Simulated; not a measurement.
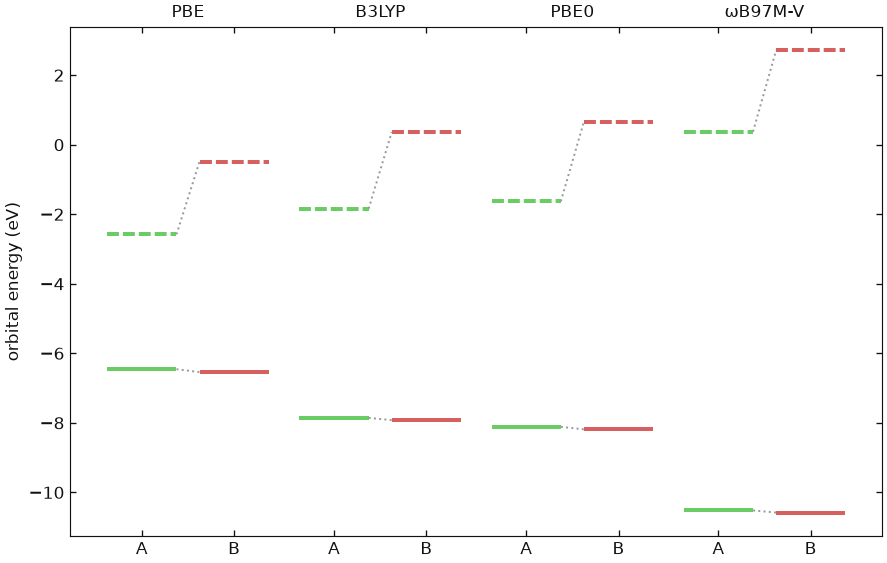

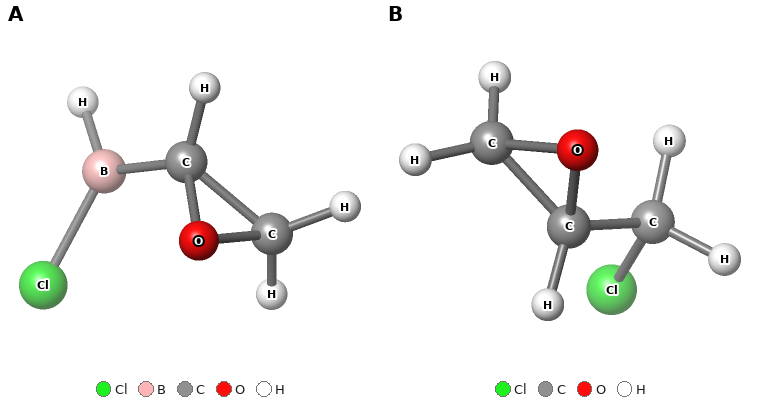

One change: A, C₂H₄BClO (SMILES ClB[C@@H]1CO1), becomes B, C₃H₅ClO (SMILES ClC[C@@H]1CO1). BHCl (bound through B) on C is replaced by CH₂Cl (bound through C). HOMO (solid) and LUMO (dashed) computed in def2-TZVPP at PBE0-D4/def2-TZVP geometries, both minima by their frequencies, gas phase. Empty levels above zero depend strongly on the basis.

What does the change do to HOMO and LUMO?

PBE: the HOMO falls by 0.08 eV, the LUMO rises by 2.09 eV, and the separation goes from 3.88 to 6.06 eV. B3LYP: the HOMO falls by 0.07 eV, the LUMO rises by 2.20 eV, and the separation goes from 6.02 to 8.29 eV. PBE0: the HOMO falls by 0.07 eV, the LUMO rises by 2.29 eV, and the separation goes from 6.49 to 8.85 eV. ωB97M-V: the HOMO falls by 0.06 eV, the LUMO rises by 2.34 eV, and the separation goes from 10.90 to 13.30 eV.

Do the functionals agree on the effect?

They agree on the direction for both levels; the HOMO shift lies between −0.08 and −0.06 eV and the LUMO shift between 2.09 and 2.34 eV, while the separations themselves differ by up to 7.2 eV between functionals.

Known limits of this run: one conformer of each flexible molecule.
